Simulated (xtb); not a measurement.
## Frequency calculation of C₅MoN₅S (charge −2) (part 1 of 2)

- system: C₅MoN₅S, charge −2, multiplicity 2
- method: GFN2-xTB (xtb 6.7.1 later snapshot)

The geometry was optimised with GFN2-xTB.

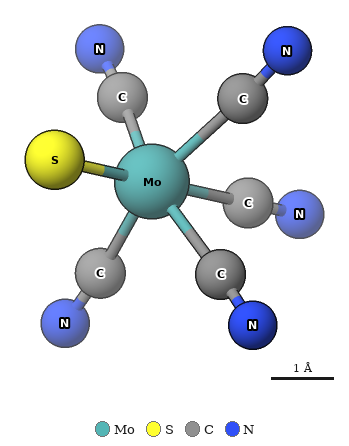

The input geometry (ball-and-stick view, seen at a tilt). Sticks mark near contacts.

**Input (geom.xyz)**
```
12

Mo    -0.001515    -0.001082     0.604281
S     -0.007586    -0.005104     2.780906
C      0.006043     0.003145    -1.552115
N      0.010393     0.005554    -2.707813
C      2.053675     0.009130     0.169679
N      3.206428     0.014554     0.065697
C     -2.053939    -0.010107     0.156591
N     -3.206010    -0.015493     0.045414
C     -0.011105     2.053565     0.167037
N     -0.017327     3.206180     0.061646
C      0.008170    -2.054059     0.159224
N      0.012783    -3.206273     0.049462
```

**File xcontrol**
```
$chrg -2
$spin 1
$hess
   sccacc=1
$end
```

Run on 1 thread of Arm Neoverse N1, 24 GiB of memory available, shared host.

Launch command:
```bash
xtb geom.xyz --input xcontrol --hess --gfn 2 > run.log 2> xtb.err
```

**Output**
```
* xtb version 6.7.1
   ID    Z sym.   atoms
    1   42 Mo     1
    2   16 S      2
    3    6 C      3, 5, 7, 9, 11
    4    7 N      4, 6, 8, 10, 12

           -------------------------------------------------
          |                Calculation Setup                |
           -------------------------------------------------

          program call               : xtb geom.xyz --input xcontrol --hess --gfn 2
          coordinate file            : geom.xyz
          omp threads                :                     1

           -------------------------------------------------
          |                 G F N 2 - x T B                 |
           -------------------------------------------------

      * Hamiltonian:
        H0-scaling (s, p, d)           1.850000    2.230000    2.230000
        zeta-weighting                 0.500000
      * Dispersion:
        s8                             2.700000
        a1                             0.520000
        a2                             5.000000
        s9                             5.000000
      * Repulsion:
        kExp                           1.500000    1.000000
        rExp                           1.000000
      * Coulomb:
        alpha                          2.000000
        third order                    shell-resolved
        anisotropic                    true
        a3                             3.000000
        a5                             4.000000
        cn-shift                       1.200000
        cn-exp                         4.000000
        max-rad                        5.000000

          ...................................................
          :                      SETUP                      :
          :.................................................:
          :  # basis functions                  60          :
          :  # atomic orbitals                  58          :
          :  # shells                           26          :
          :  # electrons                        59          :
          :  max. iterations                   250          :
          :  Hamiltonian                  GFN2-xTB          :
          :  restarted?                      false          :
          :  GBSA solvation                  false          :
          :  PC potential                    false          :
          :  electronic temp.          300.0000000     K    :
          :  accuracy                    1.0000000          :
          :  -> integral cutoff          0.2500000E+02      :
          :  -> integral neglect         0.1000000E-07      :
          :  -> SCF convergence          0.1000000E-05 Eh   :
          :  -> wf. convergence          0.1000000E-03 e    :
          :  Broyden damping             0.4000000          :
          :  net charge                         -2          :
          :  unpaired electrons                  1          :
          ...................................................

 iter      E             dE          RMSdq      gap      omega  full diag
   1    -29.4255293 -0.294255E+02  0.173E+01    1.10       0.0  T
   2    -28.2453252  0.118020E+01  0.185E+01    0.00       1.0  T
   3    -31.3630283 -0.311770E+01  0.781E+00    1.04       1.0  T
   4    -31.3180249  0.450034E-01  0.676E+00    1.15       1.0  T
   5    -31.4057608 -0.877359E-01  0.353E+00    1.46       1.0  T
   6    -31.4553751 -0.496143E-01  0.284E+00    1.25       1.0  T
   7    -31.4754300 -0.200549E-01  0.151E+00    1.21       1.0  T
   8    -31.4802808 -0.485083E-02  0.630E-01    1.26       1.0  T
   9    -31.4803267 -0.458758E-04  0.205E-01    1.25       1.0  T
  10    -31.4805362 -0.209537E-03  0.105E-01    1.26       1.0  T
  11    -31.4805718 -0.356036E-04  0.838E-02    1.26       1.0  T
  12    -31.4805827 -0.108492E-04  0.107E-02    1.26       2.7  T
  13    -31.4805827 -0.234722E-07  0.802E-03    1.26       3.6  T
  14    -31.4805829 -0.173152E-06  0.255E-03    1.26      11.3  T
  15    -31.4805829 -0.110234E-07  0.144E-03    1.26      20.0  T
  16    -31.4805829 -0.318529E-08  0.775E-04    1.26      37.2  T
  17    -31.4805829 -0.846086E-09  0.407E-04    1.26      70.9  T

   *** convergence criteria satisfied after 17 iterations ***

         #    Occupation            Energy/Eh            Energy/eV
      -------------------------------------------------------------
         1        2.0000           -0.4455710             -12.1246
       ...           ...                  ...                  ...
        24        2.0000           -0.1407884              -3.8310
        25        2.0000           -0.1383944              -3.7659
        26        2.0000           -0.1338841              -3.6432
        27        2.0000           -0.1264889              -3.4419
        28        2.0000           -0.1264887              -3.4419
        29        2.0000           -0.1081248              -2.9422
        30        1.0000           -0.0773473              -2.1047 (HOMO)
        31                         -0.0309590              -0.8424 (LUMO)
        32                         -0.0309587              -0.8424
        33                          0.0568948               1.5482
        34                          0.0638055               1.7362
        35                          0.0638060               1.7363
       ...                                ...                  ...
        58                          1.3093097              35.6281
      -------------------------------------------------------------
                  HL-Gap            0.0463883 Eh            1.2623 eV
             Fermi-level           -0.0736029 Eh           -2.0028 eV

 SCC (total)                   0 d,  0 h,  0 min,  0.026 sec
 SCC setup                      ...        0 min,  0.000 sec (  0.462%)
 Dispersion                     ...        0 min,  0.000 sec (  0.318%)
 classical contributions        ...        0 min,  0.000 sec (  0.045%)
 integral evaluation            ...        0 min,  0.003 sec ( 10.982%)
 iterations                     ...        0 min,  0.017 sec ( 63.391%)
 molecular gradient             ...        0 min,  0.006 sec ( 23.718%)
 printout                       ...        0 min,  0.000 sec (  1.018%)

         :::::::::::::::::::::::::::::::::::::::::::::::::::::
         ::                     SUMMARY                     ::
         :::::::::::::::::::::::::::::::::::::::::::::::::::::
         :: total energy             -30.966633906142 Eh    ::
         :: gradient norm              0.000080936445 Eh/a0 ::
         :: HOMO-LUMO gap              1.262289378881 eV    ::
         ::.................................................::
         :: SCC energy               -31.480470845912 Eh    ::
         :: -> isotropic ES            0.351509971116 Eh    ::
         :: -> anisotropic ES          0.003719966195 Eh    ::
         :: -> anisotropic XC          0.062156051043 Eh    ::
         :: -> dispersion             -0.019757415319 Eh    ::
         :: repulsion energy           0.513836939771 Eh    ::
         :: add. restraining           0.000000000000 Eh    ::
         :: total charge              -2.000000000025 e     ::
         :::::::::::::::::::::::::::::::::::::::::::::::::::::

           -------------------------------------------------
          |                Numerical Hessian                |
           -------------------------------------------------
step length          :   0.00500
SCC accuracy         :   1.00000
Hessian scale factor :   1.00000
frozen atoms in %    :   0.00000    0
RMS gradient         :   0.00008
estimated CPU  time      0.02 min

writing file <hessian>, containing the non-mass-weighted Hessian matrix in atomic units (Eₕ/Bohr²).

 projected vibrational frequencies (cm⁻¹)
eigval :       -0.00    -0.00    -0.00     0.00     0.00     0.00
eigval :       44.35    44.36    59.52    73.60    78.29    78.29
eigval :       81.09   101.05   101.06   233.57   235.16   235.16
eigval :      276.60   288.23   288.27   290.91   309.19   357.62
eigval :      358.14   358.14   361.53   381.25   418.68   418.68
eigval :      488.57  2222.04  2230.48  2230.48  2238.29  2264.58
           -------------------------------------------------
          |                Property Printout                |
           -------------------------------------------------

    * Orbital Energies and Occupations

         #    Occupation            Energy/Eh            Energy/eV
      -------------------------------------------------------------
         1        2.0000           -0.4455703             -12.1246
       ...           ...                  ...                  ...
        18        2.0000           -0.1997023              -5.4342
        19        2.0000           -0.1957423              -5.3264
        20        2.0000           -0.1880110              -5.1160
        21        2.0000           -0.1880109              -5.1160
        22        2.0000           -0.1601449              -4.3578
        23        2.0000           -0.1407878              -3.8310
        24        2.0000           -0.1407878              -3.8310
        25        2.0000           -0.1383948              -3.7659
        26        2.0000           -0.1338846              -3.6432
        27        2.0000           -0.1264892              -3.4419
        28        2.0000           -0.1264890              -3.4419
        29        2.0000           -0.1081252              -2.9422
        30        1.0000           -0.0773484              -2.1048 (HOMO)
        31                         -0.0309595              -0.8425 (LUMO)
        32                         -0.0309593              -0.8424
        33                          0.0568946               1.5482
        34                          0.0638055               1.7362
        35                          0.0638060               1.7363
        36                          0.0644359               1.7534
        37                          0.0839622               2.2847
        38                          0.0892846               2.4296
        39                          0.0892847               2.4296
        40                          0.1014881               2.7616
        41                          0.1014883               2.7616
       ...                                ...                  ...
        58                          1.3093080              35.6281
      -------------------------------------------------------------
                  HL-Gap            0.0463889 Eh            1.2623 eV
             Fermi-level           -0.0736037 Eh           -2.0029 eV

     #   Z          covCN         q      C6AA      α(0)
     1  42          5.485     0.364   372.796    39.712
     2  16          0.919    -0.580   165.390    21.752
     3   6          1.814    -0.003    31.263     9.035
     4   7          0.912    -0.357    29.196     7.814
     5   6          1.823     0.003    31.090     9.009
     6   7          0.914    -0.359    29.233     7.818
     7   6          1.823     0.003    31.090     9.009
     8   7          0.914    -0.359    29.233     7.818
     9   6          1.823     0.003    31.090     9.009
    10   7          0.914    -0.359    29.233     7.818
    11   6          1.823     0.003    31.090     9.009
    12   7          0.914    -0.359    29.233     7.818

 Mol. C6AA /au·bohr⁶  :       7513.817556
 Mol. C8AA /au·bohr⁸  :     326310.759942
 Mol. α(0) /au        :        145.620271

Wiberg/Mayer (AO) data.
largest (>0.10) Wiberg bond orders for each atom

 ---------------------------------------------------------------------------
     #   Z sym  total        # sym  WBO       # sym  WBO       # sym  WBO
```
